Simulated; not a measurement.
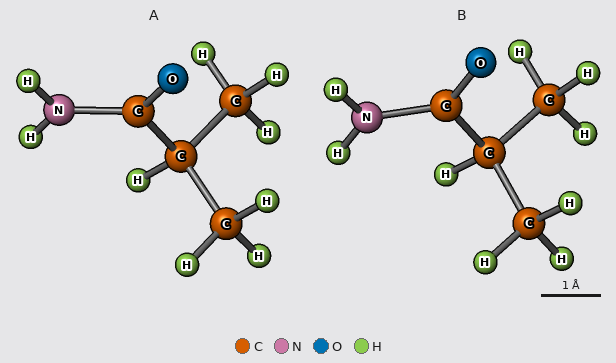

Two geometries of C4H9NO, drawn at one scale. One is the start of a relaxation, the other its converged end. The picture is a ball-and-stick view, seen from a free direction.

These are results of an electronic-structure code, RKS PBE0-D4/def2-TZVP, not measurements. Settings: force threshold 0.005 eV/Å; at most 150 steps.

Question: Which of the two is the end point?

Answer: Structure A is the relaxed one. The start comes from PBE-D4/def2-SVP. The largest move after the best rigid fit is that of an H atom, 0.33 Å. Largest moves by element: H 0.33 Å, O 0.33 Å, N 0.17 Å, C 0.11 Å. Among the contacts that change: C–C 1.539 → 1.521 Å, C–H 1.113 → 1.096 Å, H–N 1.018 → 1.002 Å, C–O 1.228 → 1.213 Å. After 17 geometry steps the energy has fallen by 6.93 kJ/mol. The largest force component goes from 1.1 to 0.0034 eV/Å. The forces were under the threshold at step 14 (counted from 0), but the run went on from there. The run took about 27 s of wall time on a shared GPU.

Hardware used: one NVIDIA H100 GPU, with 2 threads of AMD EPYC 7R13. The host and GPU were shared with other jobs. The program was a development build.
